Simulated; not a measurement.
# Atoms in LaBr₃

LaBr₃, cubic, space group Pm3̄m (No. 221); a = 5.872 Å. This is the relaxed structure, by r²SCAN.

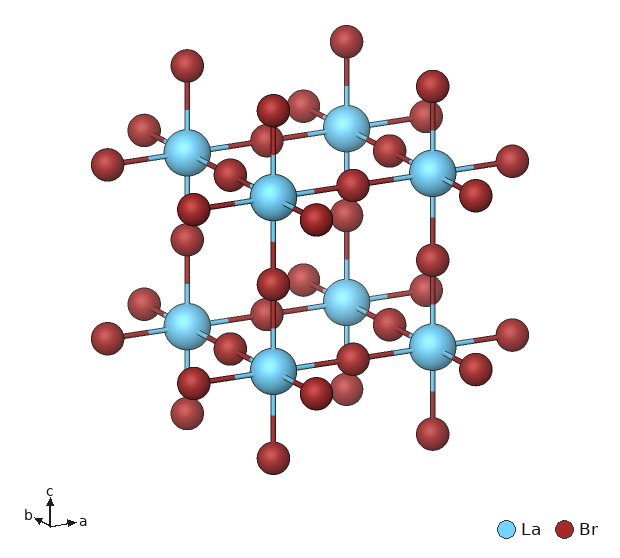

Atoms beyond the cell are drawn where they complete the neighbours of those inside.

**How many Br atoms surround each La, and how are they arranged?** Six Br, at the corners of a regular octahedron, 2.94 Å away.

**And seen from Br: to which atoms is it bound?** To two La.

**Which formula do these two numbers give?** Each La has 6 bonds to Br and each Br has 2 to La, so there are 6/2 = 3 Br for each La: LaBr₃.

This arrangement was built for the calculation; it isn't taken from a measured crystal.

Cost of the run (cell relaxation, r2SCAN, LaBr3, 4 atoms, k-mesh 4×4×4, cutoff 500 eV): 7.6 s of wall time on 4 threads of Arm Neoverse V2, shared host.
